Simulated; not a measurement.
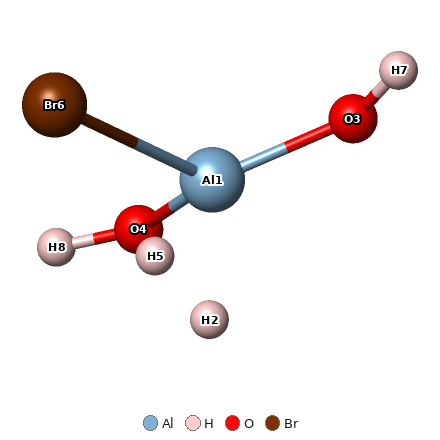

The system is the reacting system AlBrH4O2 (fragments AlH₃O₂ + BrH where the first distance is long, AlBrH₂O₂ + H₂ where the second is long); the picture shows the reference structure. The first coordinate is: distance Al1–Br6 (bond that forms); the second: distance H5–Br6 (bond that breaks). Relaxed at each point: all other coordinates. The scan uses a 12 × 12 grid. Points are written as (first, second). Energies: kJ/mol, counted from a guessed transition structure relaxed with its forming and breaking bonds held. Energies and slopes of some neighbouring points disagree (a jump in structure or state, or too coarse a mesh). The reference is spin-restricted, so regions where a bond is pulled apart into radicals lie too high. Method: RHF/def2-SVP.

Its coordinates:

```xyz
8

Al   -0.3162    0.2673   -0.0290
H     0.1494   -1.6748   -0.1827
O    -0.6788    0.7892   -1.5598
O    -1.2534    0.4229    1.3292
H     0.9886   -1.2235    0.0415
Br    2.4385    0.0721    0.4942
H    -0.2056    0.9659   -2.3523
H    -1.1227    0.3810    2.2589
```

Range: distance Al1–Br6 (bond that forms) from 2.169 to 3.369 Å; distance H5–Br6 (bond that breaks) from 1.359 to 3.159 Å.

Question: What landscape does the calculation give?

Answer: The lowest grid point is at (2.229 Å, 3.159 Å), −180 kJ/mol from a guessed transition structure relaxed with its forming and breaking bonds held. It lies in a valley that leaves the map towards separated partners. Some other grid points that lie below all their computed neighbours, which need not make them true minima: (2.508 Å, 1.449 Å) (144 kJ/mol higher). The highest grid point, (3.369 Å, 2.203 Å), lies 243 kJ/mol above the lowest.

```csv
"second ↓, first →",2.169,2.229,2.311,2.406,2.508,2.617,2.732,2.851,2.975,3.103,3.234,3.369
3.159,−174,−180,−180,−170,−152,−127,−99,−67,−35,−3,29,58
2.957,−172,−178,−178,−168,−151,−127,−98,−67,−35,−3,28,57
2.760,−167,−174,−174,−165,−147,−124,−95,−65,−33,−2,29,57
2.568,−160,−167,−167,−158,−141,−117,−90,−60,−29,2,31,58
2.382,−147,−154,−155,−146,−130,−107,−80,−51,−21,8,35,61
2.203,−127,−134,−136,−128,−112,−90,−65,−37,−10,17,41,63
2.031,−97,−105,−107,−101,−87,−67,−44,−20,4,26,46,62
1.867,−55,−64,−68,−64,−53,−37,−18,0,18,33,45,55
1.714,0,−12,−19,−19,−14,−5,6,16,23,28,31,33
1.573,62,47,33,24,19,−8,−15,−21,−24,−26,−27,−27
1.449,53,27,0,−21,−36,−34,−42,−47,−50,−52,−53,−54
1.359,57,31,4,−17,−33,−32,−40,−45,−48,−50,−52,−52
```

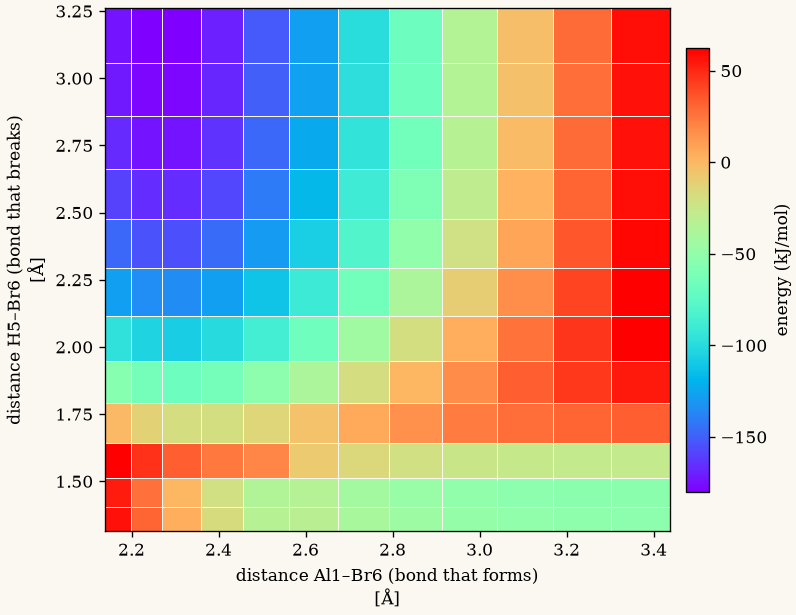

In the figure: one coloured cell a grid point.

Each point was launched as `dft run input.yaml --threads 1 --pin off --max-ram 2560MiB --backend cpu --events-out ev --progress --plain --runs-dir out`. The whole map (144 points run) took 35 min on 1 thread of Arm Neoverse V2 (shared host).
